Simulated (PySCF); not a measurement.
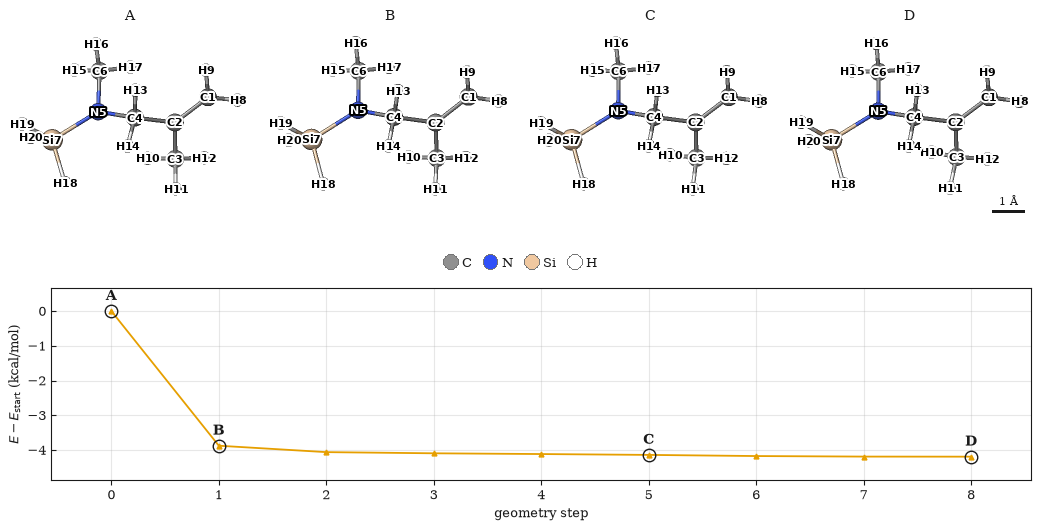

Frames of a relaxation of C₅H₁₃NSi, marked on the history of the run. Style: ball-and-stick. Shown face on.

The start comes from GFN2-xTB. Its atoms were then displaced at random by about 0.01 Å.

Computed with PySCF, PBE0-D3(BJ)/def2-SVP geometry optimisation, gas phase. 

Describe the path.

The largest move after the best rigid fit is that of H10, 0.30 Å. Largest moves by element: H 0.30 Å, C 0.08 Å, Si 0.06 Å, N 0.03 Å. Near-neighbour distances that change, for instance: Si7–H18 1.449 → 1.494 Å, C3–H10 1.064 → 1.102 Å, C2–C4 1.474 → 1.512 Å, C4–N5 1.480 → 1.448 Å. Bond angles that change, for instance: N5–C4–H13 107.2° → 111.5°, C2–C4–H13 112.7° → 109.1°, C2–C4–H14 111.6° → 108.2°. Over 8 geometry steps the energy falls by 4.19 kcal/mol. From step 0 to 1: H9 moves most (0.12 Å), energy −3.88 kcal/mol. From step 1 to 5: H10 moves most (0.09 Å), energy −0.26 kcal/mol. From step 5 to 8: H10 moves most (0.12 Å), energy −0.05 kcal/mol.

```tsv
step	E − E(0), kcal/mol
0	0.00
1	-3.88
2	-4.06
3	-4.09
4	-4.12
5	-4.14
6	-4.17
7	-4.19
8	-4.19
```

The PBE0-D3(BJ)/def2-SVP geometry optimisation behind this (20 atoms in its input) needed 1.9 min of wall time on one thread of Arm Neoverse V1, with a peak memory of 0.7 GiB. The host was shared with other jobs.
